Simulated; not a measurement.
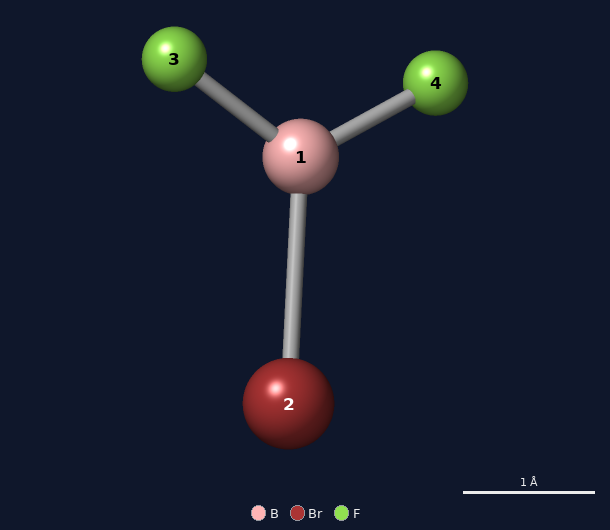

Computed geometry: PBE0-D4/def2-TZVP optimisation.

Which atoms are bonded, and how long are the bonds?

```csv
bond,length (Å)
B1–Br2,1.903
B1–F3,1.309
B1–F4,1.309
```

The PBE0-D4/def2-TZVP relaxation behind this (4 atoms in its input) took 8 s of wall time on 4 threads of Arm Neoverse V2. The host was shared, so the time is rough. The program was a development build.
